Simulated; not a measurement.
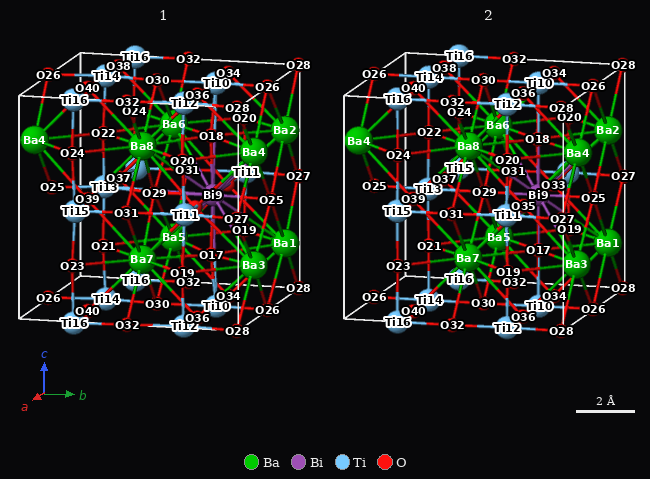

Two geometries of a defect cell of composition Ba$_{8}$BiTi$_{7}$O$_{24}$, drawn at one scale. One is the start of a relaxation, the other its converged end. Style: ball-and-stick. Shown: the cell of the calculation, reduced to other axes (origin shifted), slightly off an axis. Lengths and directions refer to the drawn axes.

The calculation used DFT, PBEsol, PAW, plane waves. (plane-wave cutoff 420 eV; k-point mesh 1 × 1 × 1; mesh shifted by (0.25, 0.25, 0.25); collinear spin; atoms relaxed in a fixed cell; force threshold 0.03 eV/Å; at most 80 steps)

### Which geometry has the lower energy?

Structure 1 is the relaxed one. The largest moves, 0.19 Å, are those of O17 and O29. O29 goes roughly along [1 −3 −1]. By element the largest moves are O 0.19 Å, Ti 0.12 Å, Ba 0.09 Å, Bi 0.01 Å. The lattice vectors keep their values. Among the contacts that change: Ti13–O29 2.043 → 1.854 Å, Ba1–O17 2.791 → 2.968 Å, Bi9–O29 1.954 → 2.120 Å, Ba2–O18 2.812 → 2.968 Å. Among the angles between lasting bonds that change: O17–Ti10–O18 178.2° → 166.9°, O25–Ti13–O29 178.9° → 168.9°, Ba7–O35–Ti11 89.3° → 97.9°. After 11 geometry steps the energy has fallen by 1.846 eV per cell of the calculation. Largest force component: 3.4 eV/Å at the start, 0.03 eV/Å at the end.

Limits of the set-up: the periodic images lie only 7.9 Å apart, so the values are limited by the cell's size.

The run behind this (40 atoms in its input, 3 SCF iterations) took 18 s on one NVIDIA GB300 GPU, with 8 threads of Arm Neoverse V2. Command: `dft run in.yaml --threads 8 --pin off --max-ram 118750MiB --runs-dir r --events-out ev --progress --plain --backend cuda --devices 0,`. The host was shared with other jobs. The program was a development build.
